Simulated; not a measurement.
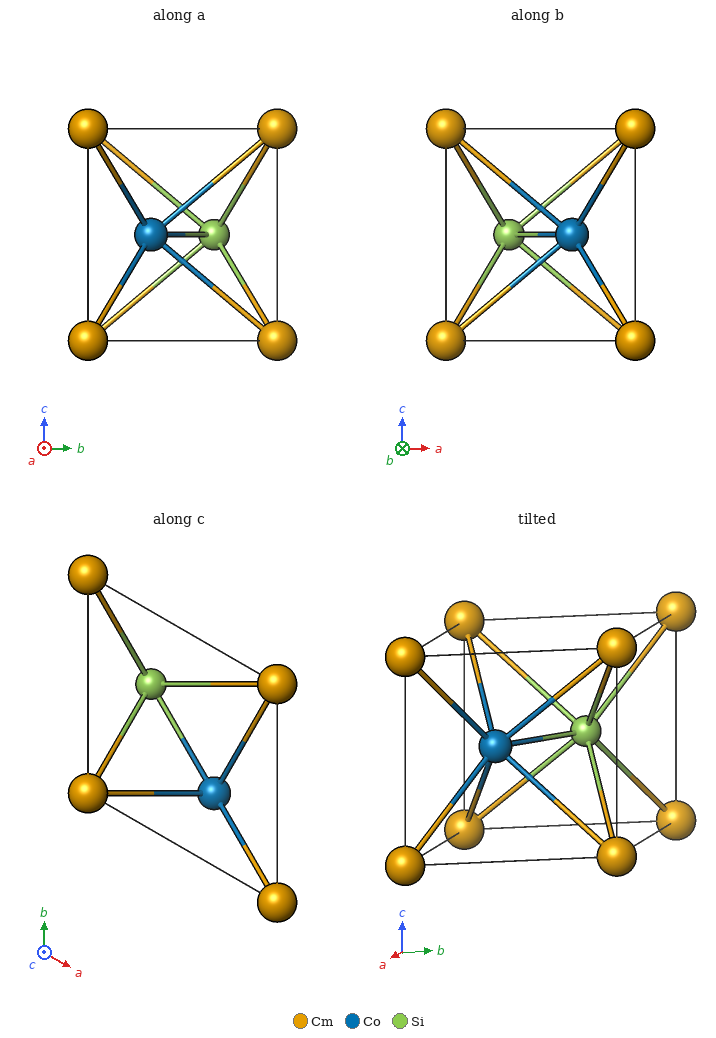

This ball-and-stick model is shown along the a axis, along the b axis, along the c axis and slightly off an axis. The frame is the conventional unit cell; atoms at its boundary are shown with their periodic copies.

Lattice parameters: a = 3.943 Å, b = 3.943 Å, c = 3.827 Å, α = 90.00°, β = 90.00°, γ = 120.00°. Put a along x and b in the xy plane.

> Record the structure as a POSCAR file.

```
Cm Co Si
1.0
     3.943    0.000    0.000
    -1.971    3.414    0.000
     0.000    0.000    3.827
Cm Co Si
1 1 1
Direct
  0.0000 0.0000 0.0000
  0.6667 0.3333 0.5000
  0.3333 0.6667 0.5000
```

The structure was taken from a structure type filled with these elements by a generator (whether the compound takes this form wasn't checked). It was relaxed at fixed volume with DFT LDA, scalar-relativistic, plane waves, PAW.

Timing: the LDA fixed-volume relaxation behind this (3 atoms in its input) needed 51 s (wall time) on 4 threads of Arm Neoverse N1, with a peak memory of 0.55 GiB. The host was shared with other jobs. The program was a development build.
